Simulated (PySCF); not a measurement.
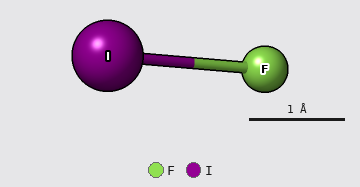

*The starting structure (ball-and-stick view, seen at a tilt).*

## Geometry relaxation, with input and output: IF

The run: geometry relaxation of IF (iodine monofluoride), SMILES FI. Method and program: HF/LANL08, RHF, core potentials lanl08 (PySCF 2.14.0).

Input file (calc.py):
```python
import pyscf.grad
from pyscf import gto, scf
from ase.thermochemistry import IdealGasThermo
from ase.vibrations import Infrared
from ase.optimize import LBFGS
from pyscf.pbc.tools.pyscf_ase import PySCF, ase_atoms_to_pyscf
from ase.io import read

atoms = read('start.xyz')

mol = gto.Mole()
mol.atom = ase_atoms_to_pyscf(atoms)
mol.verbose = 3
mol.basis = {'default': 'lanl08', 'F': '6-311g**'}
mol.max_memory = 1860
mol.charge = 0
mol.spin = 0
mol.ecp = {'I': 'lanl08'}
mol.build()

mf = scf.RHF(mol)
atoms.calc = PySCF(method=mf)

opt = LBFGS(atoms, trajectory='opt.traj')
converged = opt.run(fmax=0.005, steps=60)
print('converged:', converged)
print(atoms.get_positions().round(5))
e_ev = atoms.get_potential_energy()
print('energy %.6f eV' % e_ev)
vib = Infrared(atoms, delta=0.01)
vib.run()
vib.summary()
th = IdealGasThermo(vib.get_energies(), 'linear', potentialenergy=e_ev, atoms=atoms, symmetrynumber=1, spin=0.0, ignore_imag_modes=True)
g_ev = th.get_gibbs_energy(298.15, 101325.0)
```

File start.xyz:
```
2

F      0.000000     0.000000    -0.954879
I      0.000000     0.000000     0.954879
```

Machine: 1 thread of Arm Neoverse V1, 24 GiB of memory available, shared host.

Launched with:
```bash
OMP_NUM_THREADS=1 python calc.py
```

The program's output:
```
converged SCF energy = -110.563828330369
--------------- RHF_Scanner gradients ---------------
         x                y                z
0 F     0.0000000000     0.0000000000     0.0001600002
1 I    -0.0000000000    -0.0000000000    -0.0001600002
----------------------------------------------
       Step     Time          Energy          fmax
LBFGS:    0 18:17:56    -3008.595013        0.008228
converged SCF energy = -110.56382837545
--------------- RHF_Scanner gradients ---------------
         x                y                z
0 F    -0.0000000000    -0.0000000000     0.0000425754
1 I     0.0000000000     0.0000000000    -0.0000425754
----------------------------------------------
LBFGS:    1 18:17:56    -3008.595014        0.002189
converged: True
[[-0.    -0.    -0.955]
 [ 0.     0.     0.955]]
energy -3008.595014 eV
converged SCF energy = -110.563828375511
Dipole moment(X, Y, Z, Debye): -0.00000, -0.00000,  3.06073
converged SCF energy = -110.563828377328
--------------- RHF_Scanner gradients ---------------
         x                y                z
0 F    -0.0000000065    -0.0000000000     0.0000300618
1 I     0.0000000065     0.0000000000    -0.0000300618
----------------------------------------------
converged SCF energy = -110.563828377331
Dipole moment(X, Y, Z, Debye):  0.01603, -0.00000,  3.06079
converged SCF energy = -110.563828377333
--------------- RHF_Scanner gradients ---------------
         x                y                z
0 F    -0.0000001523    -0.0000000000     0.0000300008
1 I     0.0000001523     0.0000000000    -0.0000300008
----------------------------------------------
converged SCF energy = -110.563828377333
Dipole moment(X, Y, Z, Debye): -0.01603, -0.00000,  3.06079
converged SCF energy = -110.563828377332
--------------- RHF_Scanner gradients ---------------
         x                y                z
0 F    -0.0000000342     0.0000001228     0.0000299944
1 I     0.0000000342    -0.0000001228    -0.0000299944
----------------------------------------------
converged SCF energy = -110.563828377333
Dipole moment(X, Y, Z, Debye):  0.00000,  0.01603,  3.06079
converged SCF energy = -110.563828377333
--------------- RHF_Scanner gradients ---------------
         x                y                z
0 F     0.0000000000    -0.0000001523     0.0000300008
1 I    -0.0000000000     0.0000001523    -0.0000300008
----------------------------------------------
converged SCF energy = -110.563828377332
Dipole moment(X, Y, Z, Debye): -0.00000, -0.01603,  3.06079
converged SCF energy = -110.56378279306
--------------- RHF_Scanner gradients ---------------
         x                y                z
0 F     0.0000000000    -0.0000004820    -0.0048310485
1 I    -0.0000000000     0.0000004820     0.0048310485
----------------------------------------------
converged SCF energy = -110.563782793104
Dipole moment(X, Y, Z, Debye): -0.00000,  0.00001,  3.09647
converged SCF energy = -110.563779769118
--------------- RHF_Scanner gradients ---------------
         x                y                z
0 F     0.0000000000    -0.0000000083     0.0051389947
1 I    -0.0000000000     0.0000000083    -0.0051389947
----------------------------------------------
converged SCF energy = -110.56377976912
Dipole moment(X, Y, Z, Debye):  0.00000,  0.00000,  3.02463
converged SCF energy = -110.563828377281
--------------- RHF_Scanner gradients ---------------
         x                y                z
0 F     0.0000003046    -0.0000000000     0.0000299932
1 I    -0.0000003046     0.0000000000    -0.0000299932
----------------------------------------------
converged SCF energy = -110.563828377322
Dipole moment(X, Y, Z, Debye): -0.01603,  0.00000,  3.06079
converged SCF energy = -110.563828377333
--------------- RHF_Scanner gradients ---------------
         x                y                z
0 F     0.0000001523     0.0000000000     0.0000300008
1 I    -0.0000001523    -0.0000000000    -0.0000300008
----------------------------------------------
converged SCF energy = -110.563828377332
Dipole moment(X, Y, Z, Debye):  0.01603, -0.00000,  3.06079
converged SCF energy = -110.563828377332
--------------- RHF_Scanner gradients ---------------
         x                y                z
0 F     0.0000000342    -0.0000001228     0.0000299944
1 I    -0.0000000342     0.0000001228    -0.0000299944
----------------------------------------------
converged SCF energy = -110.563828377332
Dipole moment(X, Y, Z, Debye): -0.00000, -0.01603,  3.06079
converged SCF energy = -110.563828377333
--------------- RHF_Scanner gradients ---------------
         x                y                z
0 F    -0.0000000000     0.0000001523     0.0000300008
1 I     0.0000000000    -0.0000001523    -0.0000300008
----------------------------------------------
converged SCF energy = -110.563828377332
Dipole moment(X, Y, Z, Debye):  0.00000,  0.01603,  3.06079
converged SCF energy = -110.563779769072
--------------- RHF_Scanner gradients ---------------
         x                y                z
0 F    -0.0000000000     0.0000004587     0.0051389182
1 I     0.0000000000    -0.0000004587    -0.0051389182
----------------------------------------------
converged SCF energy = -110.563779769111
Dipole moment(X, Y, Z, Debye):  0.00000, -0.00001,  3.02464
converged SCF energy = -110.563782793113
--------------- RHF_Scanner gradients ---------------
         x                y                z
0 F     0.0000000000     0.0000000075    -0.0048311252
1 I    -0.0000000000    -0.0000000075     0.0048311252
----------------------------------------------
converged SCF energy = -110.563782793114
Dipole moment(X, Y, Z, Debye):  0.00000, -0.00000,  3.09647
-------------------------------------
 Mode    Frequency        Intensity
  #    meV     cm^-1   (D/Å)^2 amu^-1
-------------------------------------
  0    0.4i      3.4i     0.1553
  1    0.3i      2.3i     0.1341
  2    0.0i      0.0i     0.0000
  3    0.0       0.0      0.0000
  4    0.1       0.9      0.0213
  5   80.5     649.5      0.7808
-------------------------------------
Zero-point energy: 0.040 eV
Static dipole moment: 3.061 D
Maximum force on atom in `equilibrium`: 0.0022 eV/Å

Enthalpy components at T = 298.15 K:
===============================
Enthalpy components at T = 298.15 K:
===============================
E_pot              -3008.595 eV
E_ZPE                  0.040 eV
Cv_trans (0->T)        0.039 eV
Cv_rot (0->T)          0.026 eV
Cv_vib (0->T)          0.004 eV
-------------------------------
U                  -3008.487 eV
===============================
(C_v -> C_p)           0.026 eV
-------------------------------
H                  -3008.461 eV
===============================

Entropy components at T = 298.15 K and P = 101325.0 Pa:
=================================================
{"":15s}{"S":13s}     {"T*S:13s}
S_trans (1 bar)    0.0017723 eV/K        0.528 eV
S_rot              0.0006556 eV/K        0.195 eV
S_elec             0.0000000 eV/K        0.000 eV
S_vib              0.0000161 eV/K        0.005 eV
S (1 bar -> P)    -0.0000011 eV/K       -0.000 eV
-------------------------------------------------
S                  0.0024429 eV/K        0.728 eV
=================================================

Free energy components at T = 298.15 K and P = 101325.0 Pa:
=======================
    H      -3008.461 eV
 -T*S         -0.728 eV
-----------------------
    G      -3009.190 eV
=======================
```

Trajectory as extended XYZ (Å, eV, eV/Å), 2 frames, from step=0 to step=1:
```
2
Properties=species:S:1:pos:R:3:forces:R:3 step=0 energy=-3008.59501
F     0.0000    0.0000   -0.9549    0.0000   0.0000  -0.0082
I     0.0000    0.0000    0.9549    0.0000   0.0000   0.0082
2
Properties=species:S:1:pos:R:3:forces:R:3 step=1 energy=-3008.59501
F     0.0000    0.0000   -0.9550    0.0000   0.0000  -0.0022
I     0.0000    0.0000    0.9550    0.0000   0.0000   0.0022
```

Summary:

| quantity | value |
| --- | --- |
| outcome | converged |
| total energy | −110.563828 hartree |
| basis functions | 30 |
| zero-point energy | 0.001480 hartree |
| wall time | 7.2 s |
| peak memory | 0.15 GiB |
